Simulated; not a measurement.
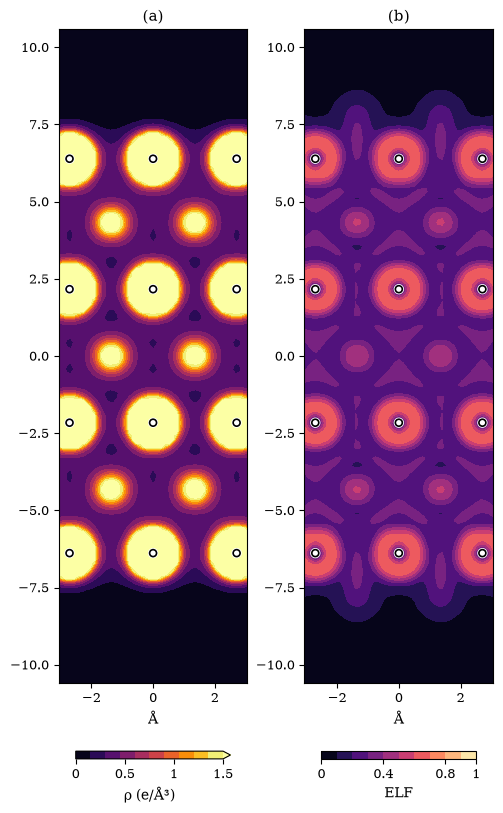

Ru (slab). (a) valence pseudo-density; (b) ELF on the (100) plane of the calculation cell, a cut from vacuum to vacuum. Circles mark the nuclei in the plane (Ru).

Computed without spin polarisation.

Method: DFT PBE, scalar-relativistic, plane waves, PAW.

The density is the valence pseudo-density of a PAW calculation; it isn't the true density close to the nuclei.

```
CELL_PARAMETERS angstrom
2.70600 0.00000 0.00000
1.35300 2.34346 0.00000
0.00000 0.00000 30.24600
ATOMIC_POSITIONS crystal
Ru 0.00000 0.00000 0.28885
Ru 0.33333 0.33333 0.35725
Ru 0.00000 0.00000 0.42851
Ru 0.33333 0.33333 0.50000
Ru 0.00000 0.00000 0.57149
Ru 0.33333 0.33333 0.64275
Ru 0.00000 0.00000 0.71115
```

Question: Interpret the plot.

Answer: The section cuts through Ru sites.
Atoms just off the plane (Ru, 0.8 Å away) can leave unmarked features too.
Ru–Ru (2.71 Å): ρ is about 0.38 e/Å³ halfway; the ELF is about 0.30 at the midpoint.
The density dies away to nearly zero in the vacuum.
The features right at Ru lie inside the PAW spheres, where the map follows smoothed inner orbitals and isn't to be read closely.

Question: Does the calculation give a band gap?

Answer: It is gapless in this calculation (a metal or semimetal).

Cost: the PBE relaxation behind this (7 atoms in its input) took 41 s of wall time on 8 threads of Arm Neoverse V2, with a peak memory of 1.4 GiB. The command was `dft run input.yaml --threads 8 --pin off --max-ram 20480MiB --backend cpu --events-out ev --progress --plain --runs-dir out`. The host was shared with other jobs. The program was a development build.
